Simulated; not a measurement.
# Calculations on CH₉NSi₃

### Relaxation

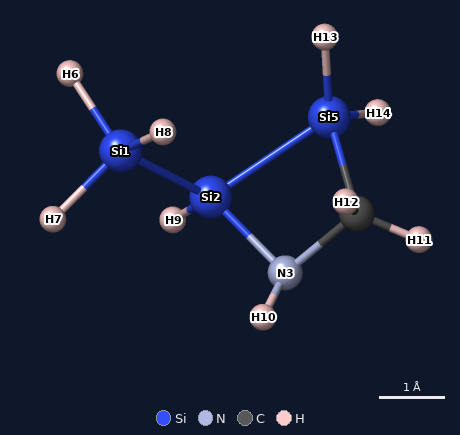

This is the input geometry for a relaxation of CH₉NSi₃. Style: ball-and-stick. Shown at a tilt.

The run was meant to prepare an end point of a later path (torsion) calculation, from a guessed geometry; whether the relaxed structure still is that end point isn't judged here.

The calculation used RKS B3LYP-D4/def2-SVP.

The input:
```yaml
crystal:
  periodic: [false, false, false]
  atoms:
    - { symbol: Si, position_ang: [-1.4698, 1.0963, 1.2166] }
    - { symbol: Si, position_ang: [-0.135, 0.8564, -0.5752] }
    - { symbol: "N", position_ang: [-0.2845, -0.6135, -1.4488] }
    - { symbol: C, position_ang: [0.6695, -1.5205, -0.6277] }
    - { symbol: Si, position_ang: [1.7688, -0.1362, 0.0097] }
    - { symbol: H, position_ang: [-1.074, 2.2964, 2.0497] }
    - { symbol: H, position_ang: [-2.8827, 1.4115, 0.7548] }
    - { symbol: H, position_ang: [-1.5091, -0.0663, 2.0421] }
    - { symbol: H, position_ang: [-0.0489, 2.0022, -1.4991] }
    - { symbol: H, position_ang: [-1.2078, -0.9261, -1.5631] }
    - { symbol: H, position_ang: [1.1185, -2.2837, -1.1923] }
    - { symbol: H, position_ang: [0.0871, -2.0306, 0.2102] }
    - { symbol: H, position_ang: [2.0155, -0.22, 1.4683] }
    - { symbol: H, position_ang: [2.9395, 0.1047, -0.8164] }
basis:
  gaussian: { orbitals: def2-SVP }
hamiltonian:
  xc: b3lyp
  dispersion: d4
relax:
  f_tol: 0.015
  max_steps: 40
output:
  orbitals: {}
```

Command:
```bash
dft run input.yaml --threads 2 --pin off --max-ram 3072MiB --backend cpu --events-out ev --progress --plain --runs-dir out
```

> What does the optimiser find from here?

H12 moves most after the best rigid fit: 0.74 Å. By element the largest moves are H 0.74 Å, N 0.40 Å, Si 0.38 Å, C 0.24 Å. Among the contacts that change: Si2–Si5 2.225 → 2.347 Å, Si1–Si2 2.247 → 2.357 Å, N3–C4 1.551 → 1.470 Å, Si1–H8 1.426 → 1.495 Å. Among the angles between lasting bonds that change: Si2–N3–H10 114.5° → 130.7°, Si2–N3–C4 100.2° → 110.5°, Si1–Si2–Si5 110.3° → 119.4°. Among other motions, torsion angles change about C4–Si5 by about 20°. Over 12 accepted moves (13 points after the start) the energy falls by 16.7 kcal/mol. The largest force component goes from 2.8 to 0.012 eV/Å. The line search rejected the trial step at point 3 of the run, counted from 0. Cost: 55 s on 2 threads of Arm Neoverse V2 (shared host), peak memory 0.32 GiB.

Step by step:

```tsv
step	E − E(0), kcal/mol	largest force component, eV/Å	note
0	0.00	2.8048	
1	-13.16	1.2165	
2	-15.20	0.4608	
3	-15.10	0.6194	rejected
4	-15.97	0.2681	
5	-16.22	0.1193	
6	-16.36	0.2403	
7	-16.46	0.1757	
8	-16.58	0.0927	
9	-16.61	0.0643	
10	-16.62	0.0697	
11	-16.64	0.0327	
12	-16.65	0.0226	
13	-16.65	0.0119
```

The structure at the end:

```xyz
14

Si   -1.6571    1.4181    1.2933
Si   -0.1693    0.8387   -0.4405
N    -0.4114   -0.7659   -1.1039
C     0.7520   -1.6206   -0.8245
Si    1.8239   -0.2853    0.0804
H    -1.3081    2.7497    1.8791
H    -3.0696    1.4825    0.8036
H    -1.5916    0.3923    2.3782
H    -0.1446    1.9613   -1.4371
H    -1.2163   -1.1754   -1.5677
H     1.2354   -2.0171   -1.7385
H     0.5175   -2.4868   -0.1757
H     2.1378   -0.5999    1.5048
H     3.0885    0.0789   -0.6227
```

The end point in the same view:

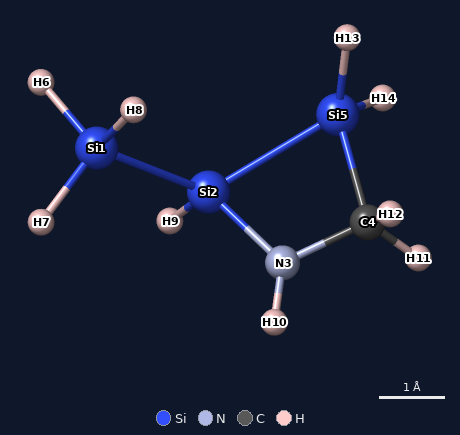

### Relaxation

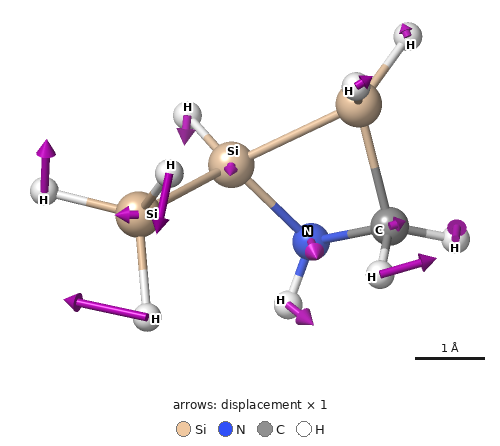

This is a relaxation of CH₉NSi₃. The starting structure is drawn; purple arrows show the displacements, at their true length. The two geometries are superimposed by the best rigid fit.

Style: ball-and-stick. Shown at a tilt.

The run was meant to prepare an end point of a later path (torsion) calculation, from a guessed geometry; whether the relaxed structure still is that end point isn't judged here.

Computed with RKS B3LYP-D4/def2-SVP.

The input:
```yaml
crystal:
  periodic: [false, false, false]
  atoms:
    - { symbol: Si, position_ang: [-1.4698, 1.0963, 1.2166] }
    - { symbol: Si, position_ang: [-0.135, 0.8564, -0.5752] }
    - { symbol: "N", position_ang: [0.92294, 2.16303, -0.92106] }
    - { symbol: C, position_ang: [-0.02063, 3.06815, -1.75617] }
    - { symbol: Si, position_ang: [-1.12354, 1.6845, -2.38872] }
    - { symbol: H, position_ang: [-1.074, 2.2964, 2.0497] }
    - { symbol: H, position_ang: [-2.8827, 1.4115, 0.7548] }
    - { symbol: H, position_ang: [-1.5091, -0.0663, 2.0421] }
    - { symbol: H, position_ang: [0.5695, -0.43149, -0.71258] }
    - { symbol: H, position_ang: [1.34263, 2.56614, -0.13073] }
    - { symbol: H, position_ang: [0.47882, 3.66089, -2.46474] }
    - { symbol: H, position_ang: [-0.5782, 3.78314, -1.0638] }
    - { symbol: H, position_ang: [-2.56718, 1.98343, -2.24058] }
    - { symbol: H, position_ang: [-0.71617, 1.15998, -3.68098] }
basis:
  gaussian: { orbitals: def2-SVP }
hamiltonian:
  xc: b3lyp
  dispersion: d4
relax:
  f_tol: 0.015
  max_steps: 40
```

Command:
```bash
dft run input.yaml --threads 2 --pin off --max-ram 3072MiB --backend cpu --events-out ev --progress --plain --runs-dir out
```

Question: What did the optimiser do to the structure, and how much energy did it gain?

Answer: H6 moves most after the best rigid fit: 1.39 Å. By element the largest moves are H 1.39 Å, N 0.59 Å, Si 0.35 Å, C 0.26 Å. Near-neighbour distances that change, for instance: Si2–Si5 2.225 → 2.348 Å, Si1–Si2 2.247 → 2.356 Å, N3–C4 1.551 → 1.470 Å, Si1–H8 1.426 → 1.496 Å. Bond angles that change, for instance: Si2–N3–H10 114.5° → 130.7°, Si2–N3–C4 100.2° → 110.6°, Si1–Si2–Si5 110.3° → 119.9°. Among other motions, torsion angles change about Si1–Si2 by about 50°, C4–Si5 by about 20°. The energy falls by 0.769 eV in 18 accepted moves (21 points after the start). The largest force component goes from 3 to 0.0063 eV/Å. The line search rejected the trial steps at points 3, 7, 11 of the run, counted from 0. The run took 82 s on 2 threads of Arm Neoverse V2, on a shared host, peak memory 0.32 GiB.

### Path

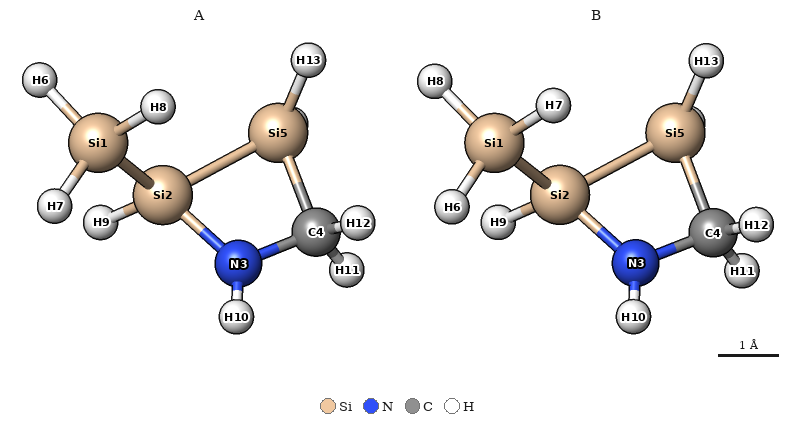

The two relaxed end points of a path for CH₉NSi₃. Style: ball-and-stick. Shown at a tilt.

These are results of RKS B3LYP-D4/def2-SVP, not measurements.

Input
```yaml
crystal:
  periodic: [false, false, false]
  atoms:
    - { symbol: Si, position_ang: [-1.659472, 1.416833, 1.291657] }
    - { symbol: Si, position_ang: [-0.171564, 0.837447, -0.442028] }
    - { symbol: "N", position_ang: [-0.410424, -0.768951, -1.102153] }
    - { symbol: C, position_ang: [0.755162, -1.620426, -0.821876] }
    - { symbol: Si, position_ang: [1.824565, -0.281005, 0.079696] }
    - { symbol: H, position_ang: [-1.313145, 2.75028, 1.874661] }
    - { symbol: H, position_ang: [-3.072414, 1.477031, 0.802885] }
    - { symbol: H, position_ang: [-1.590842, 0.393242, 2.378489] }
    - { symbol: H, position_ang: [-0.150064, 1.958161, -1.44081] }
    - { symbol: H, position_ang: [-1.214691, -1.181176, -1.564626] }
    - { symbol: H, position_ang: [1.238846, -2.017635, -1.735433] }
    - { symbol: H, position_ang: [0.523103, -2.485907, -0.17123] }
    - { symbol: H, position_ang: [2.140176, -0.592069, 1.504506] }
    - { symbol: H, position_ang: [3.087864, 0.084774, -0.624938] }
basis:
  gaussian: { orbitals: def2-SVP }
hamiltonian:
  xc: b3lyp
  dispersion: d4
neb:
  order_check: false
  images: 5
  f_tol: 0.05
  max_iterations: 60
  initial_path: idpp
  final_atoms:
    - { symbol: Si, position_ang: [-1.62536097, 1.44063551, 1.32666609] }
    - { symbol: Si, position_ang: [-0.0607901, 0.88474539, -0.3455052] }
    - { symbol: "N", position_ang: [-0.39910651, -0.61530152, -1.1870684] }
    - { symbol: C, position_ang: [0.6763042, -1.59130256, -0.95689441] }
    - { symbol: Si, position_ang: [1.77915306, -0.47530825, 0.17973825] }
    - { symbol: H, position_ang: [-2.983581, 1.67120566, 0.74349209] }
    - { symbol: H, position_ang: [-1.73180703, 0.32425412, 2.31431031] }
    - { symbol: H, position_ang: [-1.21744942, 2.68118102, 2.05559012] }
    - { symbol: H, position_ang: [0.14989393, 2.09237144, -1.21347423] }
    - { symbol: H, position_ang: [-1.19403299, -0.88981975, -1.75651239] }
    - { symbol: H, position_ang: [1.19491796, -1.90239383, -1.88466255] }
    - { symbol: H, position_ang: [0.3332938, -2.51287292, -0.4481957] }
    - { symbol: H, position_ang: [1.93774746, -0.97803585, 1.57564871] }
    - { symbol: H, position_ang: [3.1279176, -0.15875947, -0.37433269] }
```

Run as
```bash
dft run input.yaml --threads 2 --pin off --max-ram 3072MiB --backend cpu --events-out ev --progress --plain --runs-dir out
```

Question: Predict the minimum-energy path and its barrier.

Answer: The two ends have the same energy, and the highest point, image 3, lies 0.046 eV above the start. The motion is a rotation about the Si1–Si2 bond by about 120°. No bond forms or breaks between the ends. The band is converged. At the top, the vibrational analysis gives one imaginary mode (87i cm⁻¹), as a transition state must have.

Energies of the converged images:

```csv
image,path (Å),E (eV)
0,0.00,0.000
1,0.78,0.011
2,1.57,0.034
3,2.35,0.046
4,3.14,0.034
5,3.93,0.011
6,4.72,0.000
```

The geometry at the top of the path:

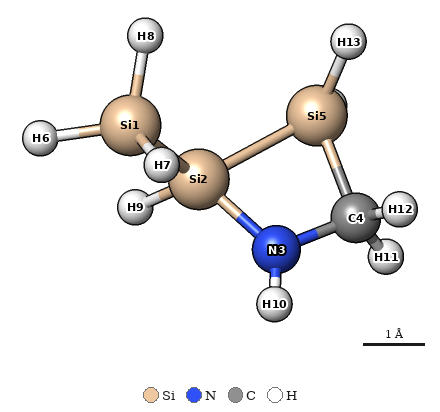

The run took 92 s on 2 threads of Arm Neoverse V2, on a shared host, peak memory 0.31 GiB.
